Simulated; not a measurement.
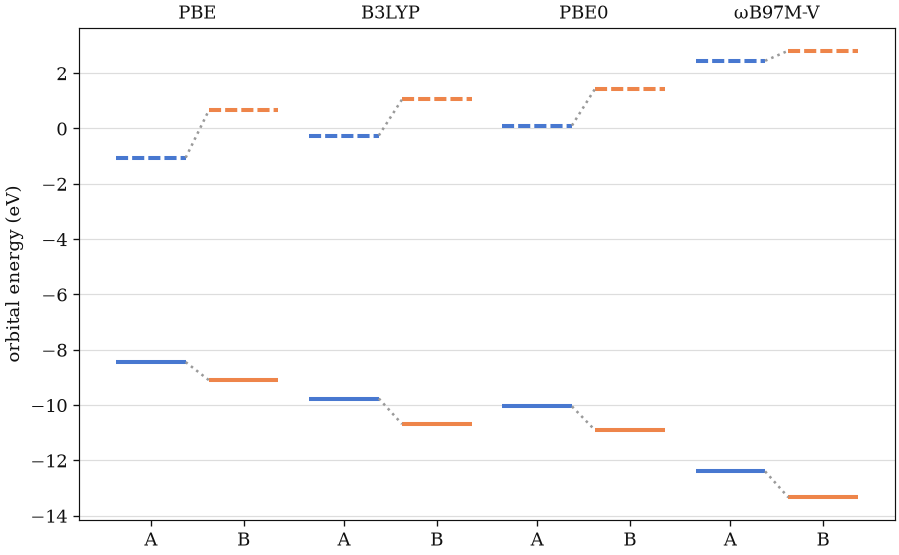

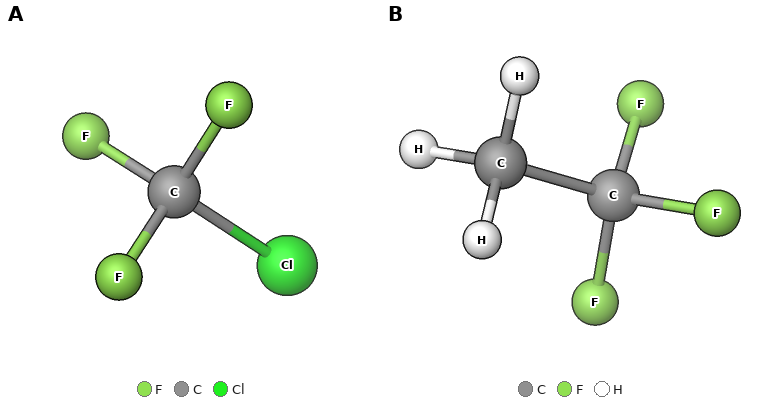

One change: A, CClF₃ (SMILES FC(F)(F)Cl), becomes B, C₂H₃F₃ (SMILES CC(F)(F)F). Cl on C is replaced by CH₃. HOMO (solid) and LUMO (dashed) computed in def2-TZVPP at PBE0-D4/def2-TZVP geometries, both minima by their frequencies, gas phase. Empty levels above zero depend strongly on the basis.

What does the change do to HOMO and LUMO?

PBE: the HOMO falls by 0.65 eV, the LUMO rises by 1.71 eV, and the separation goes from 7.39 to 9.75 eV. B3LYP: the HOMO falls by 0.92 eV, the LUMO rises by 1.30 eV, and the separation goes from 9.51 to 11.73 eV. PBE0: the HOMO falls by 0.87 eV, the LUMO rises by 1.33 eV, and the separation goes from 10.15 to 12.35 eV. ωB97M-V: the HOMO falls by 0.94 eV, the LUMO rises by 0.37 eV, and the separation goes from 14.84 to 16.15 eV.

Do the functionals agree on the effect?

They agree on the direction for both levels; the HOMO shift lies between −0.94 and −0.65 eV and the LUMO shift between 0.37 and 1.71 eV, while the separations themselves differ by up to 7.5 eV between functionals.
